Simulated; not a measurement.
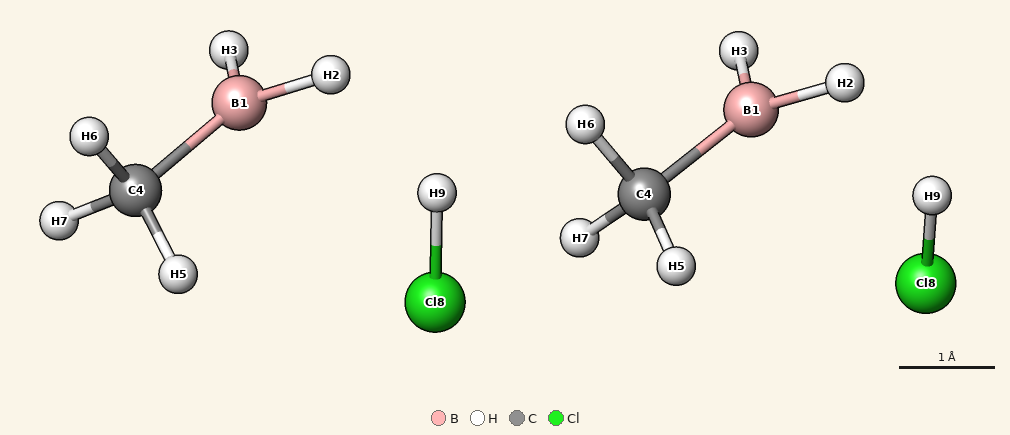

Two geometries of CH₆BCl, drawn at one scale. One is the start of a relaxation, the other its converged end. Style: ball-and-stick. Shown at a tilt.

Level of theory: RKS PBE/def2-SVP. (no spin polarisation; force threshold 0.03 eV/Å; at most 50 steps)

Which geometry has the lower energy?

Answer. The right one is the relaxed one. The run was meant to prepare an end point of a later path (reaction) calculation, from a guessed geometry; whether the relaxed structure still is that end point isn't judged here. Cl8 moves most after the best rigid fit: 0.32 Å. Largest moves by element: Cl 0.32 Å, H 0.28 Å, B 0.10 Å, C 0.06 Å. Some distances before and after: B1–Cl8 3.058 → 2.803 Å, Cl8–H9 1.344 → 1.317 Å, B1–H2 1.208 → 1.233 Å, C4–H5 1.112 → 1.108 Å. Bond angles that change, for instance: B1–C4–H6 107.2° → 103.1°, B1–C4–H5 111.5° → 115.5°. After 9 geometry steps the energy has fallen by 1.12 kcal/mol. The largest force component goes from 0.89 to 0.026 eV/Å. Cost: 17 s on 1 thread of Arm Neoverse V2 (shared host), peak memory 0.13 GiB.
